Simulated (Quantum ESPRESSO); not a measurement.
# Electron bands of WTeSe

A single layer of WTeSe with a hexagonal cell, 3.5 Å from its lowest to its highest nuclei; a = 3.440 Å in the plane. These bands were taken from a PBE calculation by Quantum ESPRESSO (a plane-wave cutoff of 1415 eV). Dots are the computed points. Zero is the top of the valence band.

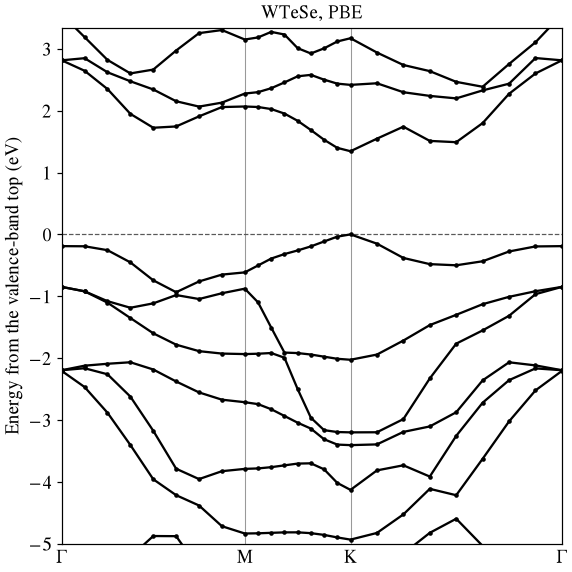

Both band edges lie at K on this path. The gap is 1.34 eV and direct on this path, to within 0.01 eV. Gaps from PBE tend to fall short of measured ones, often by a third or more. Spin–orbit coupling is left out.

Wall times in the study that this comes from, which may hold more runs than are used here (Quantum ESPRESSO's pw.x, PBE, TeWSe, 3 atoms, cutoff 104 Ry), all on 4 MPI ranks of Arm Neoverse V1, shared host:

| run | k-mesh | wall time |
| --- | --- | --- |
| SCF | 12×12×1 | 1.9 min |
| bands at fixed density | – | 34 s |

Each time is that of one step. Some steps read the files of earlier runs, which need not all be listed here.

[This study's Quantum ESPRESSO runs used version 7.5.]
